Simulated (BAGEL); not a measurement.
**CH6BNP (SMILES [CH2]NBP): ROHF/6-31G(d) (density fitting with qzvpp-jkfit, spherical functions)**

What is the vertical doublet–quartet gap of CH6BNP at ROHF/6-31G* (density fitting with qzvpp-jkfit, spherical functions)? 

Program for the calculation: BAGEL 1.2.2.

1 further run of the same task is left out (set aside as unsound or not needed).

## Step 1: The molecule

CH6BNP: 10 atoms, total charge 0, spin state doublet. SMILES: `[CH2]NBP`. The coordinates come from a GFN2-xTB relaxation. This is one conformer, not always the lowest.

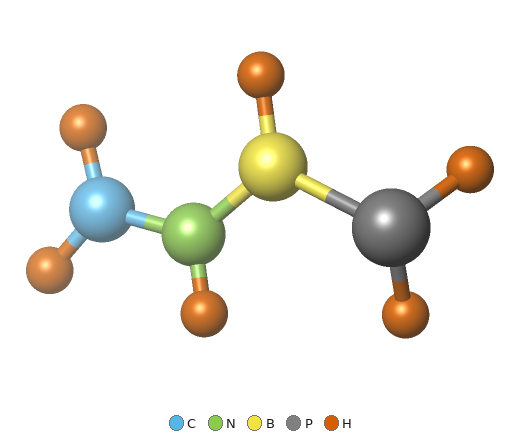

Viewed from a chosen angle; carbon blue, nitrogen green, boron yellow, phosphorus grey, hydrogen orange.

## Step 2: A single-point energy at ROHF/6-31G(d) (density fitting with qzvpp-jkfit, spherical functions)

The input, input.json:

```json
{ "bagel" : [

{
  "title" : "molecule",
  "basis" : "6-31gs.json",
  "df_basis" : "qzvpp-jkfit",
  "angstrom" : true,
  "geometry" : [
    { "atom" : "C", "xyz" : [   -1.308870,   -0.249170,   -1.409320 ] },
    { "atom" : "N", "xyz" : [   -0.186890,   -0.070550,   -0.681880 ] },
    { "atom" : "B", "xyz" : [    0.025530,   -0.319500,    0.687120 ] },
    { "atom" : "P", "xyz" : [    1.759810,   -0.018060,    1.400660 ] },
    { "atom" : "H", "xyz" : [   -1.328130,    0.012630,   -2.448660 ] },
    { "atom" : "H", "xyz" : [   -2.178830,   -0.647260,   -0.927770 ] },
    { "atom" : "H", "xyz" : [    0.586700,    0.300370,   -1.223740 ] },
    { "atom" : "H", "xyz" : [   -0.827460,   -0.802860,    1.325720 ] },
    { "atom" : "H", "xyz" : [    1.394480,    0.642100,    2.559000 ] },
    { "atom" : "H", "xyz" : [    2.063640,    1.152290,    0.718870 ] }
  ]
},
{ "title" : "rohf", "nopen" : 1 },
{ "title" : "print", "file" : "orbitals.molden", "orbitals" : true }

]}
```

The basis set 6-31G* is read from a file made from the Basis Set Exchange's data (not shown).

Run with:

```console
$ BAGEL_NUM_THREADS=1 BAGEL input.json > input.out
```

Output:

```text
* using 1 threads per process

  ===============================================================
  ===============================================================

  *** Geometry ***

  { "atom" : "C", "xyz" : [     -2.473406,     -0.470863,     -2.663229 ] },
  { "atom" : "N", "xyz" : [     -0.353171,     -0.133320,     -1.288566 ] },
  { "atom" : "B", "xyz" : [      0.048245,     -0.603767,      1.298469 ] },
  { "atom" : "P", "xyz" : [      3.325559,     -0.034128,      2.646864 ] },
  { "atom" : "H", "xyz" : [     -2.509802,      0.023867,     -4.627297 ] },
  { "atom" : "H", "xyz" : [     -4.117392,     -1.223144,     -1.753231 ] },
  { "atom" : "H", "xyz" : [      1.108702,      0.567617,     -2.312533 ] },
  { "atom" : "H", "xyz" : [     -1.563673,     -1.517186,      2.505248 ] },
  { "atom" : "H", "xyz" : [      2.635185,      1.213393,      4.835809 ] },
  { "atom" : "H", "xyz" : [      3.899714,      2.177513,      1.358467 ] },

  Number of auxiliary basis functions:      463

  Since a DF basis is specified, we compute 2- and 3-index integrals:
    o Being stored without compression. Storage requirement is 0.019 GB

  Number of basis functions:       72
  Number of electrons      :       39

    * METHOD: MOLECULE                             0.21

  *** Open-shell HF ***

  === Nuclear Repulsion ===
   139.3855833002

      * DIIS with orbital gradients will be used.

  === ROHF iteration (6-31gs.json) ===
      0       -461.04507271          0.03612367           0.09
      1       -461.15513096          0.01808200           0.09
      2       -461.17625539          0.01085786           0.09
      3       -461.18632665          0.00138785           0.09
      4       -461.18693454          0.00053730           0.09
      5       -461.18714671          0.00026889           0.09
      6       -461.18719123          0.00005135           0.09
      7       -461.18724510          0.00002118           0.09
      8       -461.18724995          0.00000879           0.09
      9       -461.18725144          0.00000196           0.09
     10       -461.18725169          0.00000071           0.09
     11       -461.18725190          0.00000024           0.09
     12       -461.18725194          0.00000010           0.09
     13       -461.18725195          0.00000005           0.09
     14       -461.18725195          0.00000002           0.09
     15       -461.18725195          0.00000001           0.09
    * SCF iteration converged.

    * S^2 (ROHF) is 0.7500

    * Permanent dipole moment:
           (    0.342066,    -0.371046,     0.609731) a.u.

    * METHOD: ROHF                                 1.58

    * METHOD: PRINT                                0.01

  ===============================================================
```

Wall time 1.9 s (1 thread of Arm Neoverse V1, shared host); peak memory 0.099 GiB.

## Step 3: The quartet at the same level

The input, input.json:

```json
{ "bagel": [

{
  "title": "molecule",
  "basis": "6-31gs.json",
  "df_basis": "qzvpp-jkfit",
  "angstrom": true,
  "geometry": [
    { "atom": "C", "xyz": [   -1.308870,   -0.249170,   -1.409320 ] },
    { "atom": "N", "xyz": [   -0.186890,   -0.070550,   -0.681880 ] },
    { "atom": "B", "xyz": [    0.025530,   -0.319500,    0.687120 ] },
    { "atom": "P", "xyz": [    1.759810,   -0.018060,    1.400660 ] },
    { "atom": "H", "xyz": [   -1.328130,    0.012630,   -2.448660 ] },
    { "atom": "H", "xyz": [   -2.178830,   -0.647260,   -0.927770 ] },
    { "atom": "H", "xyz": [    0.586700,    0.300370,   -1.223740 ] },
    { "atom": "H", "xyz": [   -0.827460,   -0.802860,    1.325720 ] },
    { "atom": "H", "xyz": [    1.394480,    0.642100,    2.559000 ] },
    { "atom": "H", "xyz": [    2.063640,    1.152290,    0.718870 ] }
  ]
},
{
  "title": "rohf",
  "nopen": 3
},
{
  "title": "print",
  "file": "orbitals.molden",
  "orbitals": true
}

]}
```

The basis set 6-31G* is read from a file made from the Basis Set Exchange's data (not shown).

Run with:

```console
$ BAGEL_NUM_THREADS=1 BAGEL input.json > input.out
```

Output:

```text
* using 1 threads per process

  ===============================================================
  ===============================================================

  *** Geometry ***

  { "atom" : "C", "xyz" : [     -2.473406,     -0.470863,     -2.663229 ] },
  { "atom" : "N", "xyz" : [     -0.353171,     -0.133320,     -1.288566 ] },
  { "atom" : "B", "xyz" : [      0.048245,     -0.603767,      1.298469 ] },
  { "atom" : "P", "xyz" : [      3.325559,     -0.034128,      2.646864 ] },
  { "atom" : "H", "xyz" : [     -2.509802,      0.023867,     -4.627297 ] },
  { "atom" : "H", "xyz" : [     -4.117392,     -1.223144,     -1.753231 ] },
  { "atom" : "H", "xyz" : [      1.108702,      0.567617,     -2.312533 ] },
  { "atom" : "H", "xyz" : [     -1.563673,     -1.517186,      2.505248 ] },
  { "atom" : "H", "xyz" : [      2.635185,      1.213393,      4.835809 ] },
  { "atom" : "H", "xyz" : [      3.899714,      2.177513,      1.358467 ] },

  Number of auxiliary basis functions:      463

  Since a DF basis is specified, we compute 2- and 3-index integrals:
    o Being stored without compression. Storage requirement is 0.019 GB

  Number of basis functions:       72
  Number of electrons      :       39

    * METHOD: MOLECULE                             0.21

  *** Open-shell HF ***

  === Nuclear Repulsion ===
   139.3855833002

      * DIIS with orbital gradients will be used.

  === ROHF iteration (6-31gs.json) ===
      0       -460.78083647          0.04231279           0.09
      1       -460.92253357          0.02391974           0.09
      2       -460.96094635          0.01478043           0.09
      3       -460.98183155          0.00182520           0.09
      4       -460.98347607          0.00091051           0.09
      5       -460.98420550          0.00056874           0.09
      6       -460.98488490          0.00029629           0.09
      7       -460.98523394          0.00021286           0.09
      8       -460.98541432          0.00010796           0.09
      9       -460.98548731          0.00007670           0.09
     10       -460.98550812          0.00002808           0.09
     11       -460.98551657          0.00001214           0.09
     12       -460.98551506          0.00000624           0.09
     13       -460.98551493          0.00000340           0.09
     14       -460.98551442          0.00000157           0.09
     15       -460.98551472          0.00000066           0.09
     16       -460.98551490          0.00000048           0.09
     17       -460.98551493          0.00000029           0.09
     18       -460.98551496          0.00000020           0.09
     19       -460.98551497          0.00000013           0.09
     20       -460.98551496          0.00000008           0.09
     21       -460.98551496          0.00000003           0.09
     22       -460.98551495          0.00000002           0.09
     23       -460.98551496          0.00000001           0.09
     24       -460.98551496          0.00000001           0.09
    * SCF iteration converged.

    * S^2 (ROHF) is 3.7500

    * Permanent dipole moment:
           (   -1.273582,    -0.294213,    -0.231530) a.u.

    * METHOD: ROHF                                 2.35

    * METHOD: PRINT                                0.01

  ===============================================================
```

It took 2.7 s on 1 thread of Arm Neoverse V1, shared host; peak memory 0.099 GiB.

## Step 4: Outcome

Level: ROHF/6-31G* (density fitting with qzvpp-jkfit, spherical functions).

| quantity | value |
| --- | --- |
| doublet: total energy | -461.18725 Eh |
| doublet: dipole moment | 2.01 D |
| doublet: ⟨S²⟩ | 0.750 |
| quartet: total energy | -460.98551 Eh |
| quartet: dipole moment | 3.37 D |
| quartet: ⟨S²⟩ | 3.750 |
| vertical energy of the quartet above the doublet | 5.490 eV |

What this shows: At this shape the quartet lies 5.49 eV (530 kJ/mol) above the doublet.
